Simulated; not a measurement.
**A small benchmark: atomisation enthalpy at 298 K**

6 molecules with two or more fluorines; the atomisation enthalpy at 298 K in kJ/mol, computed less measured. Shapes, held fixed at every level: PBE0-D4/def2-TZVP. Flexible molecules stand in one conformer, not always the lowest. Thermal terms are harmonic and unscaled (PBE0-D4/def2-TZVP); the spin-orbit lowering of the free atoms is taken from their spectra. Programs: an electronic-structure code. Measured values: Active Thermochemical Tables, NIST-JANAF tables.

Levels: A = HF/STO-3G; B = B3LYP-D4/def2-TZVPP; C = r2SCAN0-D4/def2-TZVPP; D = wB97M-V/def2-TZVPP; E = CCSD(T)/def2-SVP.

```json
{"molecule": "SF2 (sulfur difluoride)", "from tabulated heats": "732", "A": "-569", "B": "-16", "C": "-65", "D": "+9", "E": "-157"}
{"molecule": "B(OH)F2 (difluorohydroxyborane)", "from tabulated heats": "2280", "A": "-639", "B": "-8", "C": "-44", "D": "+12", "E": "-98"}
{"molecule": "CBrF3 (SMILES FC(F)(F)Br)", "from tabulated heats": "1719", "A": "-717", "B": "-27", "C": "-57", "D": "+4", "E": "-113"}
{"molecule": "SiH2F2 (SMILES F[SiH2]F)", "from tabulated heats": "1836", "A": "-578", "B": "-41", "C": "-69", "D": "-27", "E": "-178"}
{"molecule": "SF4 (sulfur tetrafluoride)", "from tabulated heats": "1358", "A": "-1567", "B": "-22", "C": "-77", "D": "+21", "E": "-297"}
{"molecule": "C2H4F2 (SMILES FCCF)", "from tabulated heats": "2915", "A": "-525", "B": "-8", "C": "-57", "D": "+3", "E": "-147"}
```

Problem. Sum up the errors.

Solution. 
```tsv
level	kind	mean error	mean absolute error	worst case
HF/STO-3G	Hartree–Fock	-765.8	765.8	SF4
B3LYP-D4/def2-TZVPP	global hybrid	-20.3	20.3	SiH2F2
r2SCAN0-D4/def2-TZVPP	global hybrid	-61.5	61.5	SF4
wB97M-V/def2-TZVPP	range-separated hybrid	+3.7	12.7	SiH2F2
CCSD(T)/def2-SVP	coupled cluster or CI	-165.0	165.0	SF4
```

On this set wB97M-V/def2-TZVPP has the smallest mean absolute error and HF/STO-3G the largest. HF/STO-3G is too low in 6 of 6; B3LYP-D4/def2-TZVPP is too low in 6 of 6; r2SCAN0-D4/def2-TZVPP is too low in 6 of 6; wB97M-V/def2-TZVPP is too high in 5 of 6; CCSD(T)/def2-SVP is too low in 6 of 6. The heats of SF2 (sulfur difluoride), SF4 (sulfur tetrafluoride) come from older tables and can be uncertain by 10 kJ/mol or more. Heats of the atoms come from ATcT where it has them, that of boron, 570 kJ/mol, from recent work. The levels differ in basis as well as in method. With so many references in doubt the order of the levels isn't settled. The tabulated values of B(OH)F2, SiH2F2 are in doubt (older tables, estimates, or at odds with other calculations) and kept here. Over the 4 molecules whose values aren't doubted the mean absolute errors are A 844.5; B 18.2; C 64.0; D 9.2; E 178.5. Where a negative error exceeds the measured value, the molecule comes out unbound. Hartree–Fock lacks correlation and underbinds. Correlated wave functions converge slowly with the basis. Relativity is left out for Br. Outer-core shells of Br are correlated, in sets that cover them unevenly. The set is small.

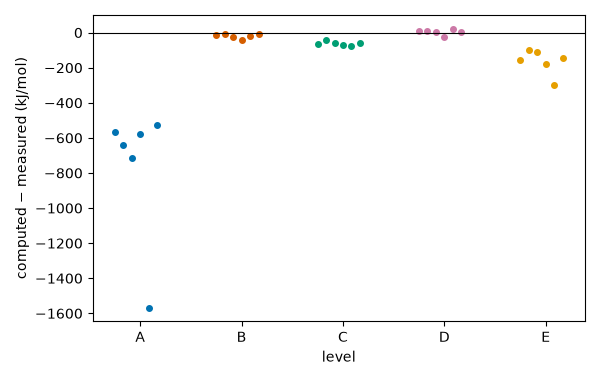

Errors of each level, one point a molecule.

Timing: 63 timed runs behind this took 0.02 to 70 s of wall time each (median 0.36 s), on 1 to 4 threads of various AMD EPYC, Arm Neoverse and Intel Xeon processors (where recorded). Among them: CCSD(T)/def2-SVP single point (6 runs), 0.3 to 1.6 s each on 2 to 4 threads; B3LYP-D4/def2-TZVPP single point (6 runs), 0.55 to 2.3 s each on 2 to 4 threads; r2SCAN0-D4/def2-TZVPP single point (6 runs), 0.75 to 2.6 s each on 2 to 4 threads; wB97M-V/def2-TZVPP single point (6 runs), 1.1 to 5.5 s each on 2 to 4 threads; PBE0-D4/def2-TZVP vibrational analysis (6 runs), 2.9 to 70 s each on 2 to 4 threads. This isn't a like-for-like benchmark. Some hosts were shared, so the times are rough. The program was a development build.
